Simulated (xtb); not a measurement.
Calculation of the molecule and its ions of C₃H₃GeN

System: C₃H₃GeN.
Method: GFN2-xTB (xtb 6.7.1).

The geometry was optimised with GFN2-xTB.

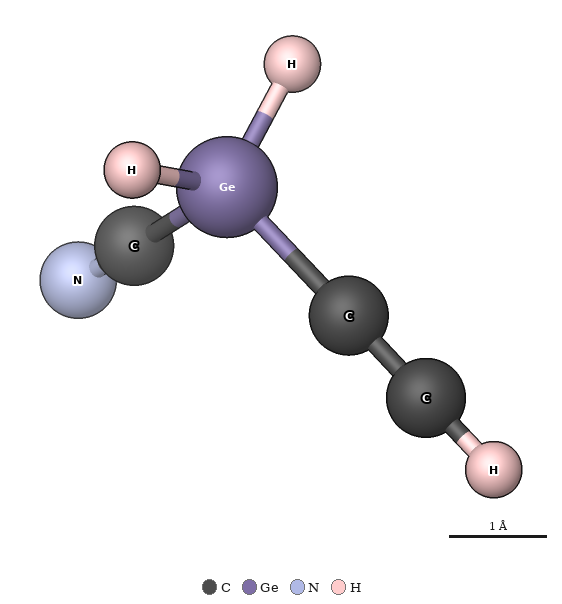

**Figure 1.** The structure as given in the input (ball-and-stick view, seen at a tilt). Sticks mark near contacts. Bond lengths as drawn: C–C 1.20 Å, C–Ge 1.89 to 1.91 Å, C–H 1.05 Å, C–N 1.14 Å and Ge–H 1.50 Å.

Input file (coord):
```
$coord
     -3.349388377809      1.749980877710      2.185222598734  c
     -1.473740712812      0.699633303120      1.445016875718  c
      1.467806972781     -0.943200103323      0.251976081458  ge
      1.567735690251     -0.480349483619     -3.334006007155  c
      1.643230248930     -0.214294942533     -5.478901850389  n
     -4.989916318381      2.665761054965      2.841807940735  h
      3.793436222574      0.245380937283      1.335148198832  h
      1.340874068989     -3.722892746341      0.753698367546  h
$end
```

File input.inp:
```
$chrg 0
$spin 0
$end
```

Command:
```bash
xtb coord --gfn 2 --vipea --acc 0.1 --input input.inp -P 1 | tee coord.out
```

The program's output:
```
* xtb version 6.7.1
   ID    Z sym.   atoms
    1    6 c      1, 2, 4
    2   32 ge     3
    3    7 n      5
    4    1 h      6-8

           -------------------------------------------------
          |                Calculation Setup                |
           -------------------------------------------------

          program call               : xtb coord --gfn 2 --vipea --acc 0.1 --input input.inp -P 1
          coordinate file            : coord
          omp threads                :                     1

           -------------------------------------------------
          |                 G F N 2 - x T B                 |
           -------------------------------------------------

      * Hamiltonian:
        H0-scaling (s, p, d)           1.850000    2.230000    2.230000
        zeta-weighting                 0.500000
      * Dispersion:
        s8                             2.700000
        a1                             0.520000
        a2                             5.000000
        s9                             5.000000
      * Repulsion:
        kExp                           1.500000    1.000000
        rExp                           1.000000
      * Coulomb:
        alpha                          2.000000
        third order                    shell-resolved
        anisotropic                    true
        a3                             3.000000
        a5                             4.000000
        cn-shift                       1.200000
        cn-exp                         4.000000
        max-rad                        5.000000

          ...................................................
          :                      SETUP                      :
          :.................................................:
          :  # basis functions                  29          :
          :  # atomic orbitals                  28          :
          :  # shells                           14          :
          :  # electrons                        24          :
          :  max. iterations                   250          :
          :  Hamiltonian                  GFN2-xTB          :
          :  restarted?                      false          :
          :  GBSA solvation                  false          :
          :  PC potential                    false          :
          :  electronic temp.          300.0000000     K    :
          :  accuracy                    0.1000000          :
          :  -> integral cutoff          0.3500000E+02      :
          :  -> integral neglect         0.1000000E-08      :
          :  -> SCF convergence          0.1000000E-06 Eh   :
          :  -> wf. convergence          0.1000000E-04 e    :
          :  Broyden damping             0.4000000          :
          :  net charge                          0          :
          :  unpaired electrons                  0          :
          ...................................................

 iter      E             dE          RMSdq      gap      omega  full diag
   1    -12.6266373 -0.126266E+02  0.102E+01    4.13       0.0  T
   2    -12.5971369  0.295004E-01  0.937E+00    5.17       1.0  T
   3    -12.9166863 -0.319549E+00  0.407E+00    5.01       1.0  T
   4    -12.8646386  0.520477E-01  0.298E+00    4.97       1.0  T
   5    -12.9142288 -0.495902E-01  0.124E+00    4.82       1.0  T
   6    -12.9235543 -0.932548E-02  0.263E-01    4.77       1.0  T
   7    -12.9236058 -0.514586E-04  0.220E-01    4.80       1.0  T
   8    -12.9237329 -0.127184E-03  0.477E-02    4.80       1.0  T
   9    -12.9237396 -0.665865E-05  0.160E-02    4.80       2.2  T
  10    -12.9237399 -0.246231E-06  0.434E-03    4.80       8.2  T
  11    -12.9237399 -0.349180E-07  0.151E-03    4.80      23.4  T
  12    -12.9237399 -0.686328E-08  0.516E-04    4.80      68.5  T
  13    -12.9237399 -0.394365E-09  0.120E-04    4.80     293.7  T
  14    -12.9237399 -0.238209E-10  0.447E-05    4.80     790.5  T
  15    -12.9237399 -0.367351E-11  0.482E-06    4.80    7338.1  T

   *** convergence criteria satisfied after 15 iterations ***

         #    Occupation            Energy/Eh            Energy/eV
      -------------------------------------------------------------
         1        2.0000           -0.6613883             -17.9973
       ...           ...                  ...                  ...
         6        2.0000           -0.4948204             -13.4647
         7        2.0000           -0.4937133             -13.4346
         8        2.0000           -0.4670889             -12.7101
         9        2.0000           -0.4625593             -12.5869
        10        2.0000           -0.4483250             -12.1995
        11        2.0000           -0.4412796             -12.0078
        12        2.0000           -0.4227733             -11.5042 (HOMO)
        13                         -0.2463922              -6.7047 (LUMO)
        14                         -0.2460061              -6.6942
        15                         -0.2145494              -5.8382
        16                         -0.2093683              -5.6972
        17                         -0.1140442              -3.1033
       ...                                ...                  ...
        28                          1.2916484              35.1475
      -------------------------------------------------------------
                  HL-Gap            0.1763811 Eh            4.7996 eV
             Fermi-level           -0.3345828 Eh           -9.1045 eV

 SCC (total)                   0 d,  0 h,  0 min,  0.006 sec
 SCC setup                      ...        0 min,  0.000 sec (  1.554%)
 Dispersion                     ...        0 min,  0.000 sec (  0.735%)
 classical contributions        ...        0 min,  0.000 sec (  0.252%)
 integral evaluation            ...        0 min,  0.001 sec ( 14.910%)
 iterations                     ...        0 min,  0.003 sec ( 55.069%)
 molecular gradient             ...        0 min,  0.001 sec ( 25.894%)
 printout                       ...        0 min,  0.000 sec (  1.409%)

         :::::::::::::::::::::::::::::::::::::::::::::::::::::
         ::                     SUMMARY                     ::
         :::::::::::::::::::::::::::::::::::::::::::::::::::::
         :: total energy             -12.654941882933 Eh    ::
         :: gradient norm              0.000084380687 Eh/a0 ::
         :: HOMO-LUMO gap              4.799573459916 eV    ::
         ::.................................................::
         :: SCC energy               -12.923735654468 Eh    ::
         :: -> isotropic ES            0.004629881464 Eh    ::
         :: -> anisotropic ES          0.000889915267 Eh    ::
         :: -> anisotropic XC          0.024822960618 Eh    ::
         :: -> dispersion             -0.004560069560 Eh    ::
         :: repulsion energy           0.268793771535 Eh    ::
         :: add. restraining           0.000000000000 Eh    ::
         :: total charge               0.000000000000 e     ::
         :::::::::::::::::::::::::::::::::::::::::::::::::::::

           -------------------------------------------------
          |        vertical delta SCC IP calculation        |
           -------------------------------------------------

 iter      E             dE          RMSdq      gap      omega  full diag
   1    -12.3315390 -0.123315E+02  0.303E+00    4.80       0.0  T
   2    -12.2397021  0.918369E-01  0.365E+00    3.52       1.0  T
   3    -12.3448317 -0.105130E+00  0.285E+00    4.75       1.0  T
   4    -12.3669450 -0.221133E-01  0.175E+00    4.77       1.0  T
   5    -12.3703950 -0.345001E-02  0.155E+00    4.83       1.0  T
   6    -12.3709941 -0.599107E-03  0.856E-01    4.76       1.0  T
   7    -12.3722953 -0.130125E-02  0.109E+00    4.84       1.0  T
   8    -12.3780386 -0.574326E-02  0.852E-01    4.81       1.0  T
   9    -12.3797563 -0.171776E-02  0.573E-01    4.81       1.0  T
  10    -12.3812849 -0.152859E-02  0.136E-01    4.81       1.0  T
  11    -12.3813464 -0.614489E-04  0.909E-02    4.81       1.0  T
  12    -12.3813019  0.444856E-04  0.136E-01    4.81       1.0  T
  13    -12.3813640 -0.620844E-04  0.296E-02    4.81       1.2  T
  14    -12.3813631  0.900177E-06  0.293E-02    4.81       1.2  T
  15    -12.3813652 -0.210134E-05  0.130E-02    4.81       2.7  T
  16    -12.3813657 -0.528629E-06  0.467E-04    4.81      75.8  T
  17    -12.3813657 -0.601545E-09  0.384E-04    4.81      92.0  T
  18    -12.3813657  0.294870E-09  0.294E-04    4.81     120.3  T
  19    -12.3813657  0.694378E-09  0.522E-04    4.81      67.7  T
  20    -12.3813657 -0.111417E-08  0.142E-04    4.81     249.5  T
  21    -12.3813657 -0.678479E-10  0.676E-05    4.81     523.3  T
  22    -12.3813657 -0.157439E-10  0.204E-05    4.81    1729.3  T
     SCC iter.                  ...        0 min,  0.004 sec
     gradient                   ...        0 min,  0.001 sec
------------------------------------------------------------------------
empirical IP shift (eV):    4.8455
delta SCC IP (eV):    9.9132
------------------------------------------------------------------------
           -------------------------------------------------
          |        vertical delta SCC EA calculation        |
           -------------------------------------------------

 iter      E             dE          RMSdq      gap      omega  full diag
   1    -12.9547964 -0.129548E+02  0.414E+00    0.04       0.0  T
   2    -12.9144519  0.403445E-01  0.499E+00    0.05       1.0  T
   3    -13.0417926 -0.127341E+00  0.285E+00    0.06       1.0  T
   4    -13.0073554  0.344371E-01  0.255E+00    0.04       1.0  T
   5    -13.0335945 -0.262390E-01  0.171E+00    0.02       1.0  T
   6    -13.0460159 -0.124215E-01  0.822E-01    0.03       1.0  T
   7    -13.0464848 -0.468863E-03  0.510E-01    0.02       1.0  T
   8    -13.0473530 -0.868227E-03  0.267E-01    0.03       1.0  T
   9    -13.0479645 -0.611492E-03  0.184E-01    0.02       1.0  T
  10    -13.0481192 -0.154648E-03  0.721E-02    0.03       1.0  T
  11    -13.0481395 -0.203278E-04  0.478E-02    0.03       1.0  T
  12    -13.0481517 -0.121664E-04  0.118E-02    0.03       3.0  T
  13    -13.0481519 -0.229780E-06  0.454E-03    0.03       7.8  T
  14    -13.0481519 -0.224380E-07  0.107E-03    0.03      33.2  T
  15    -13.0481519 -0.919855E-08  0.433E-04    0.03      81.7  T
  16    -13.0481519 -0.169475E-08  0.554E-05    0.03     637.9  T
  17    -13.0481519 -0.255085E-11  0.175E-05    0.03    2015.0  T
     SCC iter.                  ...        0 min,  0.003 sec
     gradient                   ...        0 min,  0.001 sec
------------------------------------------------------------------------
empirical EA shift (eV):    4.8455
delta SCC EA (eV):   -1.4601
------------------------------------------------------------------------
           -------------------------------------------------
          |                Property Printout                |
           -------------------------------------------------

    * Orbital Energies and Occupations

         #    Occupation            Energy/Eh            Energy/eV
      -------------------------------------------------------------
         1        2.0000           -0.4217849             -11.4774
         2        2.0000           -0.4074675             -11.0878
         3        2.0000           -0.4005787             -10.9003
         4        2.0000           -0.3353323              -9.1249
         5        2.0000           -0.2766513              -7.5281
         6        2.0000           -0.2685497              -7.3076
         7        2.0000           -0.2534158              -6.8958
         8        2.0000           -0.2378299              -6.4717
         9        2.0000           -0.2357815              -6.4159
        10        2.0000           -0.2223416              -6.0502
        11        2.0000           -0.2195614              -5.9746
        12        2.0000           -0.1868552              -5.0846
        13        0.6311           -0.0051262              -0.1395 (HOMO)
        14        0.3689           -0.0041059              -0.1117 (LUMO)
        15                          0.0158951               0.4325
        16                          0.0227881               0.6201
        17                          0.1141936               3.1074
        18                          0.1277272               3.4756
        19                          0.1810021               4.9253
        20                          0.2076162               5.6495
        21                          0.3106132               8.4522
        22                          0.3645437               9.9197
        23                          0.3838884              10.4461
        24                          0.9864962              26.8439
       ...                                ...                  ...
        28                          1.5109381              41.1147
      -------------------------------------------------------------
                  HL-Gap            0.0010203 Eh            0.0278 eV
             Fermi-level           -0.0503034 Eh           -1.3688 eV

     #   Z          covCN         q      C6AA      α(0)
     1   6 c        1.911    -0.179    36.264     9.725
     2   6 c        1.878    -0.140    35.071     9.565
     3  32 ge       3.673     0.073   170.575    23.456
     4   6 c        1.805    -0.028    31.956     9.135
     5   7 n        0.912    -0.445    31.623     8.132
     6   1 h        0.928    -0.022     3.465     2.911
     7   1 h        0.939    -0.130     6.715     4.051
     8   1 h        0.939    -0.130     6.715     4.052

 Mol. C6AA /au·bohr⁶  :       1866.351328
 Mol. C8AA /au·bohr⁸  :      72932.275048
 Mol. α(0) /au        :         71.027927

Wiberg/Mayer (AO) data.
largest (>0.10) Wiberg bond orders for each atom

 ---------------------------------------------------------------------------
     #   Z sym  total        # sym  WBO       # sym  WBO       # sym  WBO
 ---------------------------------------------------------------------------
     1   6 c    3.776 --     2 c    2.645     6 h    0.971
     2   6 c    3.842 --     1 c    2.645     3 ge   1.012
     3  32 ge   3.824 --     2 c    1.012     4 c    0.991     8 h    0.829
                             7 h    0.829
     4   6 c    3.718 --     5 n    2.539     3 ge   0.991
     5   7 n    2.721 --     4 c    2.539
     6   1 h    0.999 --     1 c    0.971
     7   1 h    0.967 --     3 ge   0.829
     8   1 h    0.967 --     3 ge   0.829
 ---------------------------------------------------------------------------

Topologies differ in total number of bonds
Writing topology from bond orders to xtbtopo.mol

molecular dipole:
                 x           y           z       tot (Debye)
 q only:       -0.420       0.022       1.623
   full:       -0.392      -0.095       2.309       5.957
molecular quadrupole (traceless):
                xx          xy          yy          xz          yz          zz
 q only:        2.845       3.131       8.138       7.962      -1.882     -10.982
  q+dip:        6.669       0.231       8.985       8.005      -1.353     -15.655
   full:        6.309       1.248       9.842       8.721      -1.511     -16.151

           -------------------------------------------------
          | TOTAL ENERGY              -12.779353915048 Eh   |
          | GRADIENT NORM               0.185480128057 Eh/α |
          | HOMO-LUMO GAP               0.027763367183 eV   |
           -------------------------------------------------

------------------------------------------------------------------------
------------------------------------------------------------------------
 total:
 *  cpu-time:     0 d,  0 h,  0 min,  0.027 sec
 * ratio c/w:     1.000 speedup
 SCF:
 *  cpu-time:     0 d,  0 h,  0 min,  0.017 sec
 * ratio c/w:     1.000 speedup
```

Standard error:
```
normal termination of xtb
```

Key numbers:

| quantity | value |
| --- | --- |
| outcome | converged |
| electrons treated | 24 |
| total energy | −12.654942 hartree |
| dispersion energy | −0.004560 hartree |
| basis functions | 29 |
| hardware | 1 thread of Intel Xeon @ 2.70GHz, 189 GiB of memory available, shared host |
| peak memory | 0.072 GiB |

Notes:

Settings chosen away from the usual ones: method = gfn2-xtb; task = vipea; x = {"accuracy": 0.1}; geo = {"prev": "A"}.
